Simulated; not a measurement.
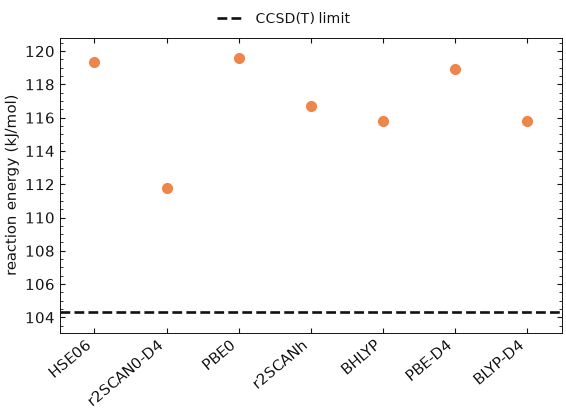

Electronic reaction energy of HfCl₂F₂ ([F][Hf]([F])([Cl])[Cl]) + C₃H₁₀BN (BNC(C)C) → C₃H₈Cl₂FHfN (CC(C)[NH][Hf]([F])([Cl])[Cl]) + BH₂F (BF) (SMILES in brackets) at several levels (functionals in def2-TZVPP unless a basis is named), isolated molecules at PBE0-D4 triple-zeta geometries, minima by their frequencies, no zero-point or thermal terms. The line is frozen-core CCSD(T) at the basis limit (MP2 extrapolated from triple and quadruple zeta, plus CCSD(T) less MP2 in a smaller set). No dispersion term is added to HSE06, PBE0, r2SCANh and BHLYP. Core potentials past Kr. The limit lies 4.2 kJ/mol from CCSD(T)/def2-TZVPP, so the line itself is uncertain by a part of that.

**What range do the values span, the line included?**

From 104.3 kJ/mol (CCSD(T) limit) to 119.6 kJ/mol (PBE0).

**Which level comes closest to the line (CCSD(T) limit), and which misses most?**

Closest r2SCAN0-D4 (111.8 kJ/mol), against 104.3 kJ/mol; farthest PBE0 (119.6 kJ/mol).

Known limits of this run: outer-core shells are correlated without core-valence functions, which makes the correlated values less sure; spin-orbit coupling is left out, and with Hf it can shift these values; one conformer of each flexible molecule.
